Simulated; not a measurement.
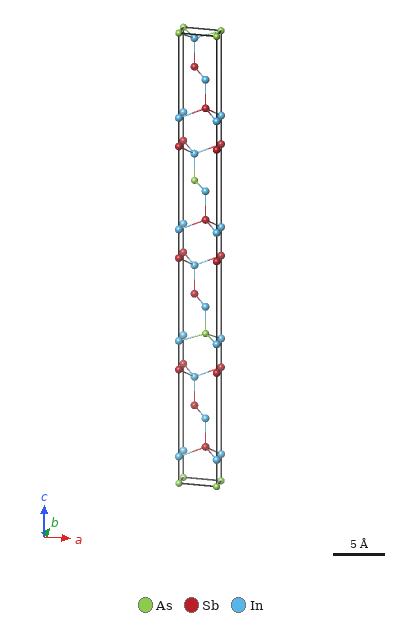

The input geometry (ball-and-stick view of the cell 3 times as large as that of the calculation, set on its symmetry axes, seen at an oblique angle). An atom can appear more than once, as a periodic image. Near neighbours in the periodic cell (some may lie outside the picture): As has 4 In at 2.65 to 2.74 Å; Sb has 4 In at 2.81 to 2.84 Å; In has 3 As at 2.74 Å and 1 Sb at 2.84 Å; In has 4 Sb at 2.81 to 2.83 Å; In has 1 As at 2.65 Å and 3 Sb at 2.81 Å.

Single-point calculation of In₄Sb₃As (part 1 of 2)

System: In₄Sb₃As (R3m, 8 atoms in the cell).
Method: DFT, HSE06, plane waves, PAW, no spin polarisation (unnamed code).

The structure was built on a prototype by a generator; it need not be a known phase. The geometry comes from this level: r2SCAN.

**Input**
```yaml
crystal:
  lattice:
    - [2.2816907593, 1.3173347741, 14.8753595047]
    - [-2.2816907593, 1.3173347741, 14.8753595047]
    - [0.0, -2.6346695482, 14.8753595047]
  atoms:
    - { symbol: As, position: [0.0002357514, 0.0002357514, 0.0002357514] }
    - { symbol: Sb, position: [0.7477616395, 0.7477616395, 0.7477616395] }
    - { symbol: Sb, position: [0.4999249206, 0.4999249206, 0.4999249206] }
    - { symbol: Sb, position: [0.2520795745, 0.2520795745, 0.2520795745] }
    - { symbol: In, position: [0.6840124862, 0.6840124862, 0.6840124862] }
    - { symbol: In, position: [0.4364616667, 0.4364616667, 0.4364616667] }
    - { symbol: In, position: [0.1886812556, 0.1886812556, 0.1886812556] }
    - { symbol: In, position: [0.9408427054, 0.9408427054, 0.9408427054] }
kpoints:
  mp_grid: { grid: [4, 4, 4] }
  band_path:
    path:
      - [0.0, 0.0, 0.0]
      - [-0.5, -0.5, -0.5]
      - [-0.5, -0.1718950342, -0.8281049658]
      - [-0.1718950342, 0.1718950342, -0.5]
      - [0.0, 0.0, -0.5]
      - [0.0, 0.3359475171, -0.3359475171]
      - [-0.3359475171, 0.0, -0.6640524829]
      - [-0.5, 0.0, -0.5]
      - [-0.25, -0.25, -0.25]
    npoints: 1
hamiltonian:
  xc: hse06
scf:
  occupations: { method: fermi_dirac, width: 0.02 }
  n_extra_bands: 6
output:
  forces: true
  stress: true
  eigenvalues: true
  write_density: true
  write_potential: true
  elf: true
  volumetric_format: npy
```

Machine: 4 threads of AMD EPYC (Zen 5), 32 GiB of memory available, shared host.

Run as:
```bash
dft run input.yaml --threads 4 --pin off --max-ram 6451MiB --backend cpu --events-out ev --progress --plain --runs-dir out
```

**Output**
```
Warning: output.stress: scf.convergence.dr2_threshold = 1e-7 eV (the SCF's general default) is looser than the 8e-10 eV advised for a printed stress (1e-10 eV for each atom of the cell: 8). What an SCF threshold leaves in a stress goes as its square root, and in the free energy as the threshold itself, and one threshold admits the most on a small cell: of the crystals measured, under no hybrid functional and no lock of the moments, on runs that ended without the residual-converged pass, on stresses that held no estimate of that error, the worst erred by over 100 MPa in a component at 1e-7 eV an atom and by under 5 at 1e-10. Set scf.convergence.dr2_threshold to 8e-10 eV or tighter. The threshold is an SCF's pass mark: one that does not reach it within its budget of iterations ends unconverged, or closes short of it on a stop that the run arms, and scf.convergence.dr2_threshold's page says what that costs each kind of run
Warning: output.stress: scf.exx.energy_threshold = 1e-6 eV is looser than the 8e-8 eV advised for a stress under a hybrid functional (1e-8 eV for each atom of the cell: 8). Every SCF of the exchange loop can meet its threshold on dr2 while the loop round them stops early: no threshold on dr2 bounds what that leaves in the stress. Set scf.exx.energy_threshold to 8e-8 eV or tighter. The threshold is the loop's pass mark: a loop that does not reach it within its budget of cycles ends unconverged, and scf.exx.energy_threshold's page has the law
basis.fft_grid_basis auto: the FFT boxes are laid along the combinations [[1, -1, 0], [0, 1, 0], [0, -1, 1]] of the cell's own vectors, 4.563, 15.107 and 4.563 Å long. The dense box has 32×108×32 points. Along the cell's own vectors, as sized, it would have 108×108×108, 11.39 times as many. Of the 6 symmetry operations that the crystal satisfies within crystal.symmetry.tolerance (time reversal apart; of a slab, those that keep its plane) the dense box along the cell's own vectors carries 6, and the one as laid loses 4 of those. basis.fft_grid_basis: typed keeps the cell's own vectors: state it where this run's energies or levels are differenced outside the engine with another run's, or held beside a run that keeps those vectors. Those combinations have planes normal to reciprocal vector 3, as the cell's own vectors have. Each planar average written beside output.write_density, output.write_potential has a row for each plane of the box: 32. The volumetric files lie along those combinations, not along the cell's own vectors: a cube or XSF file states them, and fields.json those of NumPy files.
scf.n_extra_bands = 6 over 56 filled bands (N_el = 112.0): the run solves 62 bands
Engine: dft, x86_64-unknown-linux-gnu
Pseudopotentials: kind: paw
Pseudopotential: As, paw, valence charge 15, recommended cutoff 420 eV (normal), As.paw
Pseudopotential: Sb, paw, valence charge 15, recommended cutoff 420 eV (normal), Sb.paw
Pseudopotential: In, paw, valence charge 13, recommended cutoff 420 eV (normal), In.paw
Functional definition: HSE06
  parameter a = 0.25
  parameter omega = 0.11/bohr
  exchange = pbe_x - a*pbe_x_sr(omega) + a*exact_x_sr(omega)
  correlation = pbe_c
Crystal: 8 atoms, lattice volume = 268.270 Å³
Basis set: ecut = 420 eV, 5317 PW (Γ), FFT grids on a1−a2, a2, −a2+a3, exchange–correlation on 64×216×64 points (8 copies of the dense FFT grid, shifted against one another)
Bands: 62, of which v1, the nominal top of the filled ones, is band 56 counted from 1 (55 counted from 0)
Symmetry: 6 space group operations
Space group: R3m (ITA 160), of the structure as read, at distance tolerance 6.4e-5 Å
k-points: 13 of 64 (time reversal used)
Non-local potential: As, projectors of the file, l = 0: 2, l = 1: 2, l = 2: 3, l = 3: 1
Non-local potential: Sb, projectors of the file, l = 0: 2, l = 1: 2, l = 2: 2, l = 3: 2
Non-local potential: In, projectors of the file, l = 0: 2, l = 1: 2, l = 2: 2, l = 3: 2
PAW form: soft (Blöchl's): semilocal exchange-correlation on the pseudo side does not see the compensation charge
PAW frozen core: As, regenerated for the run's functional, and the local potential with it (the file was generated under x = pbe(κ = 0.804, μ = 0.2195149727645171), c = pbe(β = 0.06672455060314922))
PAW frozen core: Sb, regenerated for the run's functional, and the local potential with it (the file was generated under x = pbe(κ = 0.804, μ = 0.2195149727645171), c = pbe(β = 0.06672455060314922))
PAW frozen core: In, regenerated for the run's functional, and the local potential with it (the file was generated under x = pbe(κ = 0.804, μ = 0.2195149727645171), c = pbe(β = 0.06672455060314922))
PAW one-centre angular grid: As, 590 points (default); XC on 64 Gauss nodes
PAW one-centre angular grid: Sb, 590 points (default); XC on 64 Gauss nodes
PAW one-centre angular grid: In, 590 points (default); XC on 64 Gauss nodes
Initial density: superposition of atomic densities (neutral atoms: chi_scale 0, normalization atom), corrected by the library's trained network
Initial wavefunctions: pseudopotential atomic-orbital guess
Functional: x = pbe(κ = 0.804, μ = 0.2195149727645171), c = pbe(β = 0.06672455060314922), warm-up for x = pbe(κ = 0.804, μ = 0.2195149727645171) + 0.25 (exact − pbe) at short range (hse, ω = 0.20786987370883472 Å⁻¹), c = pbe(β = 0.06672455060314922); HSE06 as pw.x's `hse` composes it (authors' and Libxc's form: `xc: wpbeh`)
SCF iter   1: F=—  HF=-46701.797819 eV  |F-HF|=—  |Δ(HF+E_count)|=         —  Δρ=2.09e-3  dr2=4.51e-2  ethr=1.77e-3  ⟨swp⟩=6.8  Hψ=3295  notcnv=0
preconditioner: auto → Kerker (q_TF=auto, 2.359 Å⁻¹)  [metal: Δε(μ)=0.036 eV  Ē_g=12.321 eV  σ=0.020 eV  W_gap=0.37  n_scr=58 (ndim 8)  ℏωp=19.2 eV  f_vac=0.117  D(μ)=1.69/eV (n_scr^D=4)]
SCF iter   2: F=—  HF=-46701.796165 eV  |F-HF|=—  |Δ(HF+E_count)|=   1.65e-3  Δρ=1.15e-3  dr2=2.15e-2  ethr=4.03e-5  ⟨swp⟩=4.5  Hψ=1977  notcnv=0  defer=22
SCF iter   3: F=—  HF=-46701.794723 eV  |F-HF|=—  |Δ(HF+E_count)|=   1.44e-3  Δρ=3.73e-4  dr2=5.27e-3  ethr=1.92e-5  ⟨swp⟩=4.8  Hψ=1930  notcnv=0  defer=18
SCF iter   4: F=—  HF=-46701.794533 eV  |F-HF|=—  |Δ(HF+E_count)|=   1.90e-4  Δρ=2.67e-4  dr2=1.86e-3  ethr=4.71e-6  ⟨swp⟩=4.5  Hψ=1867  notcnv=0  defer=16
SCF iter   5: F=—  HF=-46701.794517 eV  |F-HF|=—  |Δ(HF+E_count)|=   1.63e-5  Δρ=1.38e-4  dr2=6.07e-4  ethr=1.66e-6  ⟨swp⟩=4.3  Hψ=1679  notcnv=0  defer=13
SCF iter   6: F=—  HF=-46701.794505 eV  |F-HF|=—  |Δ(HF+E_count)|=   1.22e-5  Δρ=7.72e-5  dr2=6.91e-5  ethr=5.42e-7  ⟨swp⟩=4.6  Hψ=1774  notcnv=0  defer=13
SCF iter   7: F=—  HF=-46701.794521 eV  |F-HF|=—  |Δ(HF+E_count)|=   1.60e-5  Δρ=4.04e-5  dr2=1.84e-5  ethr=6.17e-8  ⟨swp⟩=4.5  Hψ=1895  notcnv=0  defer=9
SCF iter   8: F=—  HF=-46701.794523 eV  |F-HF|=—  |Δ(HF+E_count)|=   2.75e-6  Δρ=1.98e-5  dr2=8.04e-6  ethr=1.64e-8  ⟨swp⟩=3.4  Hψ=1838  notcnv=0  defer=4
SCF iter   9: F=—  HF=-46701.794525 eV  |F-HF|=—  |Δ(HF+E_count)|=   1.12e-6  Δρ=1.11e-5  dr2=1.29e-6  ethr=7.18e-9  ⟨swp⟩=4.1  Hψ=1742  notcnv=0  defer=4
SCF iter  10: F=—  HF=-46701.794525 eV  |F-HF|=—  |Δ(HF+E_count)|=   5.41e-7  Δρ=6.14e-6  dr2=3.60e-7  ethr=1.15e-9  ⟨swp⟩=4.3  Hψ=2104  notcnv=0  defer=3
SCF iter  11: F=—  HF=-46701.794525 eV  |F-HF|=—  |Δ(HF+E_count)|=   6.40e-8  Δρ=2.63e-6  dr2=7.91e-8  ethr=3.22e-10  ⟨swp⟩=3.8  Hψ=1870  notcnv=0  defer=3
SCF iter  12: F=—  HF=-46701.794525 eV  |F-HF|=—  |Δ(HF+E_count)|=   2.68e-8  Δρ=1.19e-6  dr2=2.97e-8  ethr=7.06e-11  ⟨swp⟩=3.9  Hψ=1791  notcnv=0  defer=3
SCF iter  13: F=—  HF=-46701.794525 eV  |F-HF|=—  |Δ(HF+E_count)|=   6.85e-9  Δρ=7.27e-7  dr2=1.00e-8  ethr=2.65e-11  ⟨swp⟩=3.5  Hψ=1716  notcnv=0  defer=3
SCF iter  14: F=—  HF=-46701.794525 eV  |F-HF|=—  |Δ(HF+E_count)|=   1.05e-9  Δρ=4.25e-7  dr2=3.80e-9  ethr=8.97e-12  ⟨swp⟩=3.9  Hψ=1972  notcnv=0  defer=3
SCF iter  15: F=—  HF=-46701.794525 eV  |F-HF|=—  |Δ(HF+E_count)|=  1.46e-10  Δρ=2.07e-7  dr2=1.17e-9  ethr=3.39e-12  ⟨swp⟩=3.5  Hψ=1721  notcnv=0  defer=3
SCF iter  16: F=-46701.794525 eV  HF=-46701.794525 eV  |F-HF|=2.11e-10  |Δ(HF+E_count)|=  1.67e-10  Δρ=1.33e-7  dr2=2.87e-10  ethr=1.04e-12  ⟨swp⟩=4.4  Hψ=1812  notcnv=0  defer=3
SCF 1 converged in 16 iterations: F = -46701.794525 eV  dr2 = 2.87e-10
  greatest PAW one-centre occupation: 0.999 electrons in one spin orbital (limit 2), on the As atom at site 0 (counted from 0), in its partial waves of l = 2
Initial density: handed on by an earlier stage of this run
Initial wavefunctions: those handed on with the density
Functional: x = pbe(κ = 0.804, μ = 0.2195149727645171) + 0.25 (exact − pbe) at short range (hse, ω = 0.20786987370883472 Å⁻¹), c = pbe(β = 0.06672455060314922); HSE06 as pw.x's `hse` composes it (authors' and Libxc's form: `xc: wpbeh`)
Exchange kernel: α = 0.2500, screened, ω = 0.2079 Å⁻¹, Wigner–Seitz truncation, v(0) = 1043.1803 eV·Å³, q-mesh 4×4×4, nearest image of the exchange supercell L = 18.25 Å, pair-density grid 27×100×27, without the augmentation charges, whose exchange is taken in its separable form by FFT convolution over the k-point mesh (the finest that the files' search goes to), smooth part of the exact exchange by density-matrix convolution
Frozen-core exchange: fock
iter 1 solved again at ethr=3.64e-5 eV; its pass at ethr=1.00e-1 eV (dr2=4.08e-2 eV) is discarded
SCF iter   1: F=—  HF=-46731.961581 eV  |F-HF|=—  |Δ(HF+E_count)|=         —  Δρ=5.39e-3  dr2=4.61e-2  ethr=3.64e-5  ⟨swp⟩=5.4  Hψ=4730  notcnv=0
preconditioner: auto → none  [insulator: Δε(μ)=0.330 eV  Ē_g=14.108 eV  σ=0.020 eV  W_gap=0.62  n_scr=58 (ndim 8)  ℏωp=19.2 eV  f_vac=0.111  D(μ)=1.10/eV (n_scr^D=4)]
SCF iter   2: F=—  HF=-46731.947529 eV  |F-HF|=—  |Δ(HF+E_count)|=   1.41e-2  Δρ=1.90e-3  dr2=1.58e-2  ethr=3.64e-5  ⟨swp⟩=4.8  Hψ=2151  notcnv=0  defer=4
SCF iter   3: F=—  HF=-46731.953220 eV  |F-HF|=—  |Δ(HF+E_count)|=   5.69e-3  Δρ=1.18e-3  dr2=5.13e-2  ethr=1.03e-5  ⟨swp⟩=6.2  Hψ=2246  notcnv=0  defer=11  recentre
iter 4 solved again at ethr=8.67e-7 eV; its pass at ethr=1.03e-5 eV (dr2=9.71e-4 eV) is discarded
SCF iter   4: F=—  HF=-46731.946350 eV  |F-HF|=—  |Δ(HF+E_count)|=   6.87e-3  Δρ=5.07e-4  dr2=4.84e-3  ethr=8.67e-7  ⟨swp⟩=2.9  Hψ=3653  notcnv=0
SCF iter   5: F=—  HF=-46731.978312 eV  |F-HF|=—  |Δ(HF+E_count)|=   3.20e-2  Δρ=7.93e-4  dr2=1.17e-3  ethr=8.67e-7  ⟨swp⟩=5.3  Hψ=3193  notcnv=0
SCF iter   6: F=—  HF=-46731.978055 eV  |F-HF|=—  |Δ(HF+E_count)|=   2.57e-4  Δρ=8.86e-5  dr2=1.65e-4  ethr=8.67e-7  ⟨swp⟩=3.1  Hψ=1717  notcnv=0
SCF iter   7: F=—  HF=-46731.978851 eV  |F-HF|=—  |Δ(HF+E_count)|=   7.96e-4  Δρ=1.36e-4  dr2=1.37e-4  ethr=4.72e-8  ⟨swp⟩=5.5  Hψ=2653  notcnv=0
SCF iter   8: F=—  HF=-46731.978833 eV  |F-HF|=—  |Δ(HF+E_count)|=   1.80e-5  Δρ=3.65e-5  dr2=5.98e-5  ethr=4.72e-8  ⟨swp⟩=4.8  Hψ=1955  notcnv=0
SCF iter   9: F=-46731.978823 eV  HF=-46731.978824 eV  |F-HF|=1.70e-6  |Δ(HF+E_count)|=   8.92e-6  Δρ=1.65e-5  dr2=6.39e-6  ethr=4.72e-8  ⟨swp⟩=3.6  Hψ=1616  notcnv=0
SCF 2 stopped early in 9 iterations: F = -46731.978823 eV  dr2 = 6.39e-6
  Residual-converged pass: ⟨swp⟩=5.0  Hψ=2663  notcnv=0  max |occ|·‖R‖ = 5.8e-6 eV (tolerance 6.7e-6 eV)  dr2=5.98e-6  dr2_onsite=1.36e-7  max |Δocc| = 3.0e-8
hybrid outer 1: dexx = +3.695e-2 eV, tail = 1.63e-4 eV
Exchange kernel: α = 0.2500, screened, ω = 0.2079 Å⁻¹, Wigner–Seitz truncation, v(0) = 1043.1803 eV·Å³, q-mesh 4×4×4, nearest image of the exchange supercell L = 18.25 Å, pair-density grid 27×100×27, without the augmentation charges, whose exchange is taken in its separable form by FFT convolution over the k-point mesh (the finest that the files' search goes to), smooth part of the exact exchange by density-matrix convolution
Frozen-core exchange: fock
SCF iter   1: F=—  HF=-46731.978418 eV  |F-HF|=—  |Δ(HF+E_count)|=         —  Δρ=3.92e-5  dr2=4.13e-6  ethr=7.27e-7  ⟨swp⟩=6.6  Hψ=1801  notcnv=0
preconditioner: auto → none  [insulator: Δε(μ)=0.348 eV  Ē_g=14.099 eV  σ=0.020 eV  W_gap=0.63  n_scr=58 (ndim 8)  ℏωp=19.2 eV  f_vac=0.111  D(μ)=1.12/eV (n_scr^D=4)]
SCF iter   2: F=—  HF=-46731.978420 eV  |F-HF|=—  |Δ(HF+E_count)|=   2.75e-6  Δρ=2.01e-5  dr2=1.08e-6  ethr=3.43e-9  ⟨swp⟩=4.5  Hψ=2564  notcnv=0
SCF iter   3: F=—  HF=-46731.978420 eV  |F-HF|=—  |Δ(HF+E_count)|=   1.80e-7  Δρ=8.47e-6  dr2=4.47e-7  ethr=7.11e-10  ⟨swp⟩=3.1  Hψ=1731  notcnv=0
SCF iter   4: F=—  HF=-46731.978422 eV  |F-HF|=—  |Δ(HF+E_count)|=   2.09e-6  Δρ=6.27e-6  dr2=1.81e-7  ethr=1.35e-10  ⟨swp⟩=5.7  Hψ=2840  notcnv=0  defer=3
SCF iter   5: F=—  HF=-46731.978422 eV  |F-HF|=—  |Δ(HF+E_count)|=   4.47e-8  Δρ=1.21e-6  dr2=1.46e-8  ethr=1.35e-10  ⟨swp⟩=4.0  Hψ=1832  notcnv=0
SCF iter   6: F=—  HF=-46731.978422 eV  |F-HF|=—  |Δ(HF+E_count)|=   3.98e-8  Δρ=8.91e-7  dr2=3.28e-9  ethr=9.04e-12  ⟨swp⟩=5.9  Hψ=2405  notcnv=0  defer=9
SCF iter   7: F=—  HF=-46731.978422 eV  |F-HF|=—  |Δ(HF+E_count)|=   1.04e-9  Δρ=2.72e-7  dr2=4.41e-10  ethr=2.71e-12  ⟨swp⟩=3.8  Hψ=1729  notcnv=0  defer=5
SCF iter   8: F=-46731.978422 eV  HF=-46731.978422 eV  |F-HF|=1.46e-10  |Δ(HF+E_count)|=   2.09e-9  Δρ=2.06e-7  dr2=2.24e-10  ethr=1.17e-12 (applied; sched 1.00e-12)  ⟨swp⟩=5.2  Hψ=1984  notcnv=0
SCF 3 converged in 8 iterations: F = -46731.978422 eV  dr2 = 2.24e-10
  Residual-converged pass: ⟨swp⟩=3.9  Hψ=2231  notcnv=0  max |occ|·‖R‖ = 2.7e-7 eV (tolerance 2.7e-7 eV)  dr2=2.33e-10  dr2_onsite=1.11e-11  max |Δocc| = 1.1e-12
```

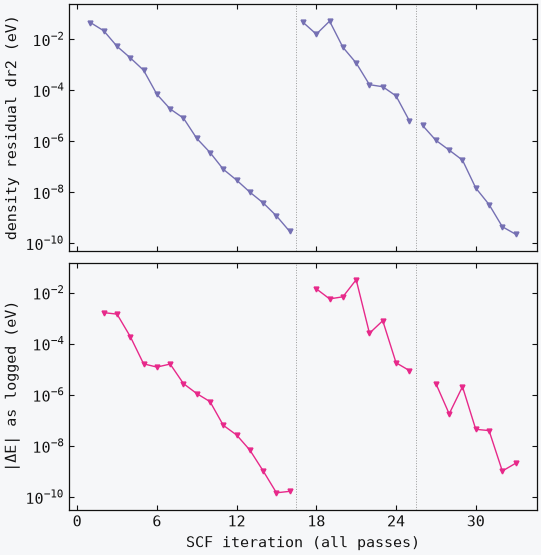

Convergence of the self-consistent field: density residual dr2 and size of the energy change against the SCF iteration. The run starts with a semilocal functional; after that each stretch between dotted lines is one SCF of the hybrid functional between two exact rebuilds of the exchange operator by the outer loop. Early passes are stopped at a loose threshold. The passes take 16, 9 and 8 iterations.

The HSE06 single point behind this (8 atoms in its input) took 4.3 min of wall time on 4 threads of AMD EPYC 9R45 (Zen 5). The machine was shared with other jobs. The unnamed code was a development build.
